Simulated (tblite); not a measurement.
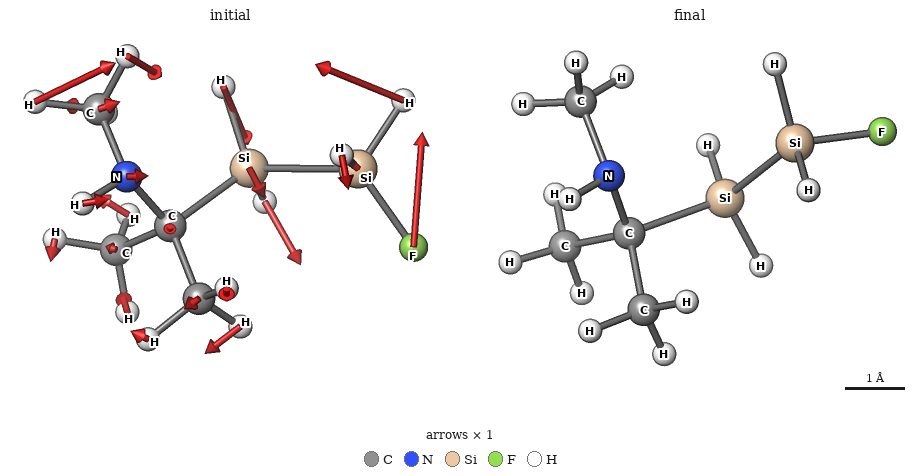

The structure of C4H14FNSi2 before (left) and after (right) a relaxation, at one scale. The red arrows give the displacements, at their true length.

A ball-and-stick model, seen face on.

These are results of GFN2-xTB geometry optimisation, gas phase (tblite), not measurements. 

> Summarise the run.

Over 242 geometry steps the energy falls by 110.0 kJ/mol. The largest moves after the best rigid fit, 2.00 Å, are those of F and H atoms. By element the largest moves are F 2.00 Å, H 2.00 Å, Si 0.66 Å, C 0.42 Å, N 0.39 Å. Among the contacts that change: C–Si 1.865 → 1.924 Å, Si–Si 2.244 → 2.301 Å, F–Si 1.672 → 1.621 Å, C–H 1.129 → 1.092 Å. Among the angles between lasting bonds that change: Si–Si–H 105.8° → 118.1°, H–Si–H 114.0° → 102.9°, F–Si–H 112.4° → 101.9°. Among other motions, groups turn about Si–Si by about 90°, C–N by about 60°, C–Si by about 45°.

Timing: the GFN2-xTB geometry optimisation behind this (22 atoms in its input) took 2.2 s on one thread of Arm Neoverse V1, with a peak memory of 0.24 GiB. The host was shared, so the time is rough.
